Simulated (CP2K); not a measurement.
**CH8FPSi2 (SMILES C[Si@@H](F)[P@H][SiH3]): GFN0-xTB**

Aim: the energy change on altering one bond length of CH8FPSi2 at GFN0-xTB, from 2 runs. 

The results are computed with CP2K 2026.2.

2 further runs of the same task are left out: 2 set aside as unsound or not needed.

### 1 Starting point

CH8FPSi2: 13 atoms, total charge 0, spin state singlet. SMILES: `C[Si@@H](F)[P@H][SiH3]`. Geometry: relaxed at GFN2-xTB. This is one conformer, not always the lowest.

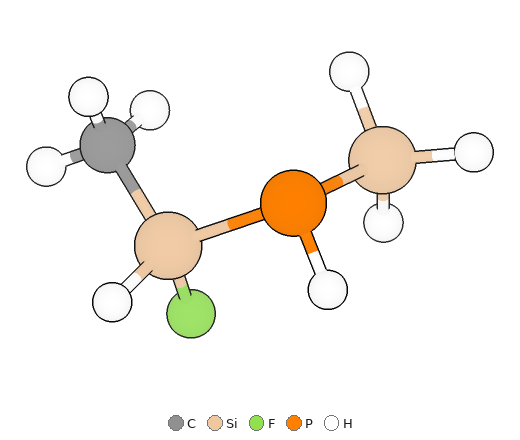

Viewed from a chosen angle; carbon grey, silicon light orange, fluorine green, phosphorus orange, hydrogen white.

### 2 Energy and gradient at GFN0-xTB

job.py reads:

```python
import numpy as np
from ase import Atoms
from ase.calculators.cp2k import CP2K

atoms = Atoms(['C', 'Si', 'F', 'P', 'Si', 'H', 'H', 'H', 'H', 'H', 'H', 'H', 'H'],
              positions=[(0.155100, 1.460930, 1.436620),
                         (-1.129550, 0.689570, 0.280580),
                         (-1.000880, 1.472490, -1.137060),
                         (-0.793470, -1.507510, 0.040290),
                         (1.103000, -1.548400, -1.141080),
                         (-0.025550, 2.524600, 1.556570),
                         (1.162720, 1.336080, 1.048370),
                         (0.119260, 1.002510, 2.419490),
                         (-2.515320, 0.948110, 0.654270),
                         (-1.633440, -1.621520, -1.049670),
                         (1.238710, -2.916810, -1.640760),
                         (1.136870, -0.609230, -2.263200),
                         (2.182550, -1.230810, -0.204420)])
atoms.set_cell([20.7, 21.4, 20.7])
atoms.center()
template = """
&FORCE_EVAL
  METHOD Quickstep
  &DFT
    &QS
      METHOD XTB
      EPS_DEFAULT 1.0E-10
      &XTB
        GFN_TYPE 0
        CHECK_ATOMIC_CHARGES F
      &END XTB
    &END QS
    &POISSON
      PERIODIC NONE
      POISSON_SOLVER ANALYTIC
    &END POISSON
    &SCF
      SCF_GUESS ATOMIC
      EPS_SCF 1.0E-07
      MAX_SCF 150
      ADDED_MOS 2
      &DIAGONALIZATION
        ALGORITHM STANDARD
      &END DIAGONALIZATION
      &MIXING
        METHOD DIRECT_P_MIXING
        ALPHA 0.4
      &END MIXING
      &SMEAR ON
        METHOD FERMI_DIRAC
        ELECTRONIC_TEMPERATURE [K] 300
      &END SMEAR
    &END SCF
    &PRINT
      &MOMENTS
        PERIODIC F
        REFERENCE COM
        MAX_MOMENT 1
      &END MOMENTS
      &MO ON
        ENERGIES T
        OCCUPATION_NUMBERS T
        NDIGITS 6
        &EACH
          QS_SCF 0
        &END EACH
        ADD_LAST NUMERIC
      &END MO
      &HIRSHFELD OFF
      &END HIRSHFELD
    &END PRINT
  &END DFT
  &SUBSYS
  &END SUBSYS
&END FORCE_EVAL
"""
calculator = CP2K(command="cp2k.psmp -s", label="qs", inp=template, basis_set=None, basis_set_file=None, potential_file=None, pseudo_potential=None, xc=None, cutoff=None, max_scf=None, charge=None, uks=False,
            force_eval_method=None, print_level="LOW", poisson_solver=None, stress_tensor=False)
atoms.calc = calculator
e = atoms.get_potential_energy()
f = atoms.get_forces()
print(f"energy = {e:.6f} eV")
print("forces (eV/angstrom):")
for s, v in zip(atoms.get_chemical_symbols(), f):
    print(f"{s:2s} {v[0]:10.5f} {v[1]:10.5f} {v[2]:10.5f}")
```

Started as:

```sh
$ OMP_NUM_THREADS=1 python job.py
```

Log:

```text
energy = -450.110593 eV
forces (eV/angstrom):
C    -0.36257   -0.13859   -0.21936
Si    0.03406   -0.26665    0.42444
F     0.06623    0.22706   -0.28279
P     0.37666    0.28637    0.19169
Si   -0.39129    0.04465    0.28720
H    -0.09121    0.21310   -0.01931
H     0.07566   -0.08078   -0.16324
H    -0.06333   -0.13204    0.15785
H     0.39299   -0.03151    0.04223
H    -0.20804   -0.05885   -0.29965
H     0.10349    0.12662   -0.01998
H     0.06417   -0.11814    0.08321
H     0.00317   -0.07123   -0.18230
```

qs.out:

```text
CP2K| version string:                                       CP2K version 2026.2
 CP2K| Input file name                                                    qs.inp

[... 22 lines left out ...]
 *** WARNING in qs_kind_types.F:2330 :: Information provided in the input ***
[... 51 lines left out ...]
  Core Hamiltonian energy:                                    -16.59660280665560
[... 2 lines left out ...]
  Charge equilibration energy:                                 -0.10932202068788
[... 2 lines left out ...]
  Fermi energy:                                                -0.28509363722208
[... 4 lines left out ...]
 TB_DIPOLE| Ref. Point [Bohr]      19.26229517      20.20342245      19.01060620
[... 2 lines left out ...]
 TB_DIPOLE| Derivative [a.u.]       0.00000000       0.00000000       0.00000000
[... 42 lines left out ...]
 -------------------------------------------------------------------------------
```

Run time: 0.68 s. Hardware: 1 thread of Arm Neoverse V2, shared host.

### 3 The distorted shape, same level

cp2k_ase.py reads:

```python
import numpy as np
from ase import Atoms
from ase.calculators.cp2k import CP2K

atoms = Atoms(['C', 'Si', 'F', 'P', 'Si', 'H', 'H', 'H', 'H', 'H', 'H', 'H', 'H'],
              positions=[(-0.034568, 1.465019, 1.554770),
                         (-1.319218, 0.693659, 0.398730),
                         (-1.190548, 1.476579, -1.018910),
                         (-0.983138, -1.503421, 0.158440),
                         (1.103000, -1.548400, -1.141080),
                         (-0.215218, 2.528689, 1.674720),
                         (0.973052, 1.340169, 1.166520),
                         (-0.070408, 1.006599, 2.537640),
                         (-2.704988, 0.952199, 0.772420),
                         (-1.823108, -1.617431, -0.931520),
                         (1.238710, -2.916810, -1.640760),
                         (1.136870, -0.609230, -2.263200),
                         (2.182550, -1.230810, -0.204420)])
atoms.set_cell([20.9, 21.4, 20.8])
atoms.center()
template = """
&FORCE_EVAL
  METHOD Quickstep
  &DFT
    &QS
      METHOD XTB
      EPS_DEFAULT 1.0E-10
      &XTB
        GFN_TYPE 0
        CHECK_ATOMIC_CHARGES F
      &END XTB
    &END QS
    &POISSON
      PERIODIC NONE
      POISSON_SOLVER ANALYTIC
    &END POISSON
    &SCF
      SCF_GUESS ATOMIC
      EPS_SCF 1.0E-07
      MAX_SCF 150
      ADDED_MOS 2
      &DIAGONALIZATION
        ALGORITHM STANDARD
      &END DIAGONALIZATION
      &MIXING
        METHOD DIRECT_P_MIXING
        ALPHA 0.4
      &END MIXING
      &SMEAR ON
        METHOD FERMI_DIRAC
        ELECTRONIC_TEMPERATURE [K] 300
      &END SMEAR
    &END SCF
    &PRINT
      &MOMENTS
        PERIODIC F
        REFERENCE COM
        MAX_MOMENT 1
      &END MOMENTS
      &MO ON
        ENERGIES T
        OCCUPATION_NUMBERS T
        NDIGITS 6
        &EACH
          QS_SCF 0
        &END EACH
        ADD_LAST NUMERIC
      &END MO
      &HIRSHFELD OFF
      &END HIRSHFELD
    &END PRINT
  &END DFT
  &SUBSYS
  &END SUBSYS
&END FORCE_EVAL
"""
calculator = CP2K(command="cp2k.psmp -s", label="run", inp=template, basis_set=None, basis_set_file=None, potential_file=None, pseudo_potential=None, xc=None, cutoff=None, max_scf=None, charge=None, uks=False,
            force_eval_method=None, print_level="LOW", poisson_solver=None, stress_tensor=False)
atoms.calc = calculator
print("E / eV:", round(atoms.get_potential_energy(), 6))
forces = atoms.get_forces()
print(np.array2string(forces, precision=5, suppress_small=True))
print("largest force / (eV/A): %.4f" % np.linalg.norm(forces, axis=1).max())
```

Started as:

```sh
$ OMP_NUM_THREADS=1 python cp2k_ase.py
```

Log:

```text
E / eV: -449.854984
[[-0.36364 -0.13452 -0.21721]
 [ 0.06547 -0.44828  0.39662]
 [ 0.06716  0.24128 -0.29849]
 [ 1.52841  0.35791 -0.46074]
 [-1.23862  0.0588   0.80485]
 [-0.09081  0.21404 -0.01854]
 [ 0.07808 -0.08272 -0.16447]
 [-0.06356 -0.13239  0.15792]
 [ 0.39311 -0.01633  0.04329]
 [-0.19545 -0.03778 -0.32957]
 [-0.01806  0.1284   0.05424]
 [-0.05702 -0.09306  0.13655]
 [-0.10507 -0.05533 -0.10445]]
largest force / (eV/A): 1.6360
```

run.out:

```text
CP2K| version string:                                       CP2K version 2026.2
 CP2K| Input file name                                                   run.inp

[... 22 lines left out ...]
 *** WARNING in qs_kind_types.F:2330 :: Information provided in the input ***
[... 51 lines left out ...]
  Core Hamiltonian energy:                                    -16.57793337085900
[... 2 lines left out ...]
  Charge equilibration energy:                                 -0.10969678898138
[... 2 lines left out ...]
  Fermi energy:                                                -0.30276902033244
[... 4 lines left out ...]
 TB_DIPOLE| Ref. Point [Bohr]      19.36039889      20.20538147      19.16169752
[... 2 lines left out ...]
 TB_DIPOLE| Derivative [a.u.]       0.00000000       0.00000000       0.00000000
[... 42 lines left out ...]
 -------------------------------------------------------------------------------
```

It took 0.7 s on 1 thread of Arm Neoverse V2, shared host.

### 4 What came out

At GFN0-xTB:

| quantity | value |
| --- | --- |
| first shape: total energy | -16.54126 Eh |
| first shape: dipole moment (from atomic charges alone) | 1.47 D |
| first shape: HOMO energy | -10.73 eV |
| first shape: LUMO energy | -6.88 eV |
| first shape: HOMO–LUMO gap | 3.85 eV |
| first shape: dispersion energy | -12.64 kJ/mol |
| distorted shape: total energy | -16.53187 Eh |
| distorted shape: dipole moment (from atomic charges alone) | 1.97 D |
| distorted shape: HOMO energy | -10.64 eV |
| distorted shape: LUMO energy | -7.36 eV |
| distorted shape: HOMO–LUMO gap | 3.28 eV |
| distorted shape: dispersion energy | -12.40 kJ/mol |
| energy change with the P4–Si5 bond stretched from 2.235 to 2.458 Å | 0.256 eV |

**Reading.** With the P4–Si5 bond stretched from 2.235 to 2.458 Å the energy rises by 0.26 eV (24.7 kJ/mol). The first shape isn't relaxed at this level, so the change isn't measured from a minimum. The dipole (first shape) comes from point charges on the atoms alone, without atomic dipoles, so it is partial. The dipole (distorted shape) comes from point charges on the atoms alone, without atomic dipoles, so it is partial.
